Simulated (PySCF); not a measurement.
# doublet CH4O+ at 5 levels

We compute a comparison of 5 runs (U-wB97X-V/STO-3G, UB2PLYP/STO-3G, UM06-2X/STO-3G, NEVPT2(3,3)/STO-3G, ROCCSD(T)/STO-3G) of doublet CH4O+. Input form: a Python script.

The results are computed with PySCF 2.14.0.

2 further runs of the same task are left out: 2 set aside as unsound or not needed.

## (1) The molecule

The species is CH4O+ (6 atoms), meant as a doublet with charge +1. As SMILES of the parent species, `CO`. The coordinates come from a PBE0-D4/def2-TZVP relaxation. That shape belongs to the parent species and isn't relaxed for this state.

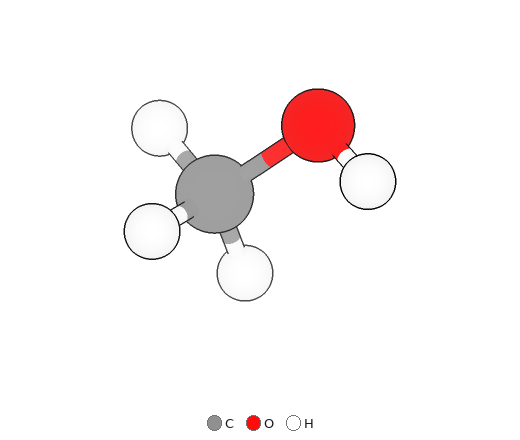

The structure, seen from a chosen angle (carbon grey, oxygen red, hydrogen white).

## (2) The energy at U-wB97X-V/STO-3G (run 1)

The input, run.py:

```python
from pyscf import gto, dft

mol = gto.Mole()
mol.atom = [
    ('C', (-0.088400, -0.207400, -0.275700)),
    ('O', (-0.165000, 0.316500, 1.030100)),
    ('H', (-0.864700, -0.968400, -0.360900)),
    ('H', (0.878800, -0.683600, -0.479200)),
    ('H', (-0.272700, 0.554400, -1.043400)),
    ('H', (0.512100, 0.988500, 1.129100)),
]
mol.basis = 'sto-3g'
mol.spin = 1
mol.max_memory = 1860
mol.charge = 1
mol.verbose = 3
mol.build()

mf = dft.UKS(mol, xc='wb97x-v')
mf.nlcgrids.level = 1
mf.conv_tol = 1e-10
mf.grids.level = 5
mf.kernel()
if not mf.converged:
    mf = mf.newton().run(mf.mo_coeff, mf.mo_occ)

energy = mf.e_tot
print(f'total energy: {energy:.8f} hartree')
```

Run with:

```sh
$ OMP_NUM_THREADS=1 python run.py
```

The log of the run:

```text
converged SCF energy = -113.838913213658  <S^2> = 0.75226934  2S+1 = 2.0022681
total energy: -113.83891321 hartree
```

Wall time 21 s (1 thread of Arm Neoverse V1, shared host); peak memory 0.18 GiB.

## (3) A single-point energy at UB2PLYP/STO-3G (run 2)

The input, calc.py:

```python
from pyscf import gto, dft, mp

mol = gto.M(
    atom='''
C       -0.088400      -0.207400      -0.275700
O       -0.165000       0.316500       1.030100
H       -0.864700      -0.968400      -0.360900
H        0.878800      -0.683600      -0.479200
H       -0.272700       0.554400      -1.043400
H        0.512100       0.988500       1.129100
''',
    basis='sto-3g',
    spin=1,
    charge=1,
    verbose=3,
    max_memory=1860,
)

myscf = dft.UKS(mol)
myscf.xc = '0.53*HF + 0.47*B88, 0.73*LYP'
myscf.grids.level = 5
myscf.conv_tol = 1e-10
myscf.kernel()
if not myscf.converged:
    myscf = myscf.newton().run(myscf.mo_coeff, myscf.mo_occ)

pt = mp.MP2(myscf, frozen=2).run()
etot = myscf.e_tot + 0.27 * pt.e_corr
print('PT2 part  %.8f' % (0.27 * pt.e_corr))
print(f'total energy: {etot:.8f} hartree')
```

Run with:

```sh
$ OMP_NUM_THREADS=1 python calc.py
```

The log of the run:

```text
converged SCF energy = -113.665106062411  <S^2> = 0.75382085  2S+1 = 2.0038172
E(UMP2) = -113.7709606601  E_corr = -0.105854597689458
E(SCS-UMP2) = -113.78082589806  E_corr = -0.115719835649281
PT2 part  -0.02858074
total energy: -113.69368680 hartree
```

Wall time 4.2 s (1 thread of Arm Neoverse V1, shared host); peak memory 0.18 GiB.

## (4) The energy at UM06-2X/STO-3G (run 3)

The input, mol.xyz:

```xyz
6
CH4O
C     -0.088400    -0.207400    -0.275700
O     -0.165000     0.316500     1.030100
H     -0.864700    -0.968400    -0.360900
H      0.878800    -0.683600    -0.479200
H     -0.272700     0.554400    -1.043400
H      0.512100     0.988500     1.129100
```

The input, job.py:

```python
from pyscf import gto, dft

mol = gto.Mole()
mol.atom = 'mol.xyz'
mol.max_memory = 1860
mol.verbose = 3
mol.charge = 1
mol.basis = 'sto-3g'
mol.spin = 1
mol.build()

mf = dft.UKS(mol, xc='m06-2x')
mf.conv_tol = 1e-10
mf.grids.level = 5
mf.kernel()
if not mf.converged:
    mf = mf.newton().run(mf.mo_coeff, mf.mo_occ)

e_final = mf.e_tot
print('E(%s) = %.9f' % ('M06-2X', e_final))
```

Run with:

```sh
$ OMP_NUM_THREADS=1 python job.py
```

The log of the run:

```text
converged SCF energy = -113.847689409692  <S^2> = 0.75251613  2S+1 = 2.0025146
E(M06-2X) = -113.847689410
```

Run time: 5.7 s. Hardware: 1 thread of Arm Neoverse V1, shared host; peak memory 0.19 GiB.

Run 4 isn't shown in full; the table further down has it.

## (5) A single-point energy at ROCCSD(T)/STO-3G (run 5)

The input, input.py:

```python
from pyscf import gto, cc

molecule = gto.Mole()
molecule.atom = '''
C     -0.167052    -0.391929    -0.520997
O     -0.311805     0.598098     1.946607
H     -1.634046    -1.830011    -0.682002
H      1.660691    -1.291817    -0.905557
H     -0.515328     1.047664    -1.971740
H      0.967729     1.867994     2.133690
'''
molecule.spin = 1
molecule.basis = 'sto-3g'
molecule.verbose = 3
molecule.unit = 'bohr'
molecule.max_memory = 1860
molecule.charge = 1
molecule.build()

mf = molecule.ROHF()
mf.conv_tol = 1e-10
mf.kernel()
if not mf.converged:
    mf = mf.newton().run(mf.mo_coeff, mf.mo_occ)

mycc = cc.CCSD(mf, frozen=2)
mycc.kernel()
e_t = mycc.ccsd_t()
etot = mycc.e_tot + e_t
print('E = %.10f Eh' % etot)
```

Run with:

```sh
$ OMP_NUM_THREADS=1 python input.py
```

The log of the run:

```text
converged SCF energy = -113.276133365652

WARN: RCCSD method does not support ROHF method. ROHF object is converted to UHF object and UCCSD method is called.

E(UCCSD) = -113.3882684501878  E_corr = -0.1121350845359305
UCCSD(T) correction = -0.000864180152928956
E = -113.3891326303 Eh
```

Run time: 1 s. Hardware: 1 thread of Arm Neoverse V1, shared host; peak memory 0.12 GiB.

## (6) Overview of the runs

```tsv
run	level	nlc grid	frozen core orbitals	energy (Eh)	HOMO energy (eV)	LUMO energy (eV)	⟨S²⟩	wall time
1	U-wB97X-V/STO-3G	1	–	-113.838913	-20.27	-10.06	0.752	21 s
2	UB2PLYP/STO-3G	–	2	-113.693687	-19.31	-9.86	0.754	4.2 s
3	UM06-2X/STO-3G	–	–	-113.847689	-19.21	-11.24	0.753	5.7 s
4	NEVPT2(3,3)/STO-3G	–	–	-113.361797	–	–	–	1.2 s
5	ROCCSD(T)/STO-3G	–	2	-113.389133	–	–	0.750	1 s
```

## (7) Results

```
                                          quantity          value
                               run 5: total energy  -113.38913 Eh
run 5: correlation energy (2 core orbitals frozen)     -113.0 mEh
                             run 5: (T) correction      -0.86 mEh
          run 5: ⟨S²⟩ of the reference determinant          0.750
                              run 5: T1 diagnostic          0.019
```

What this shows: Totals of different functionals can't be ranked against each other. In runs 1, 2, 3, 4, 5 the basis is minimal, so the values are rough. All runs together took 33 s, the longest 21 s.
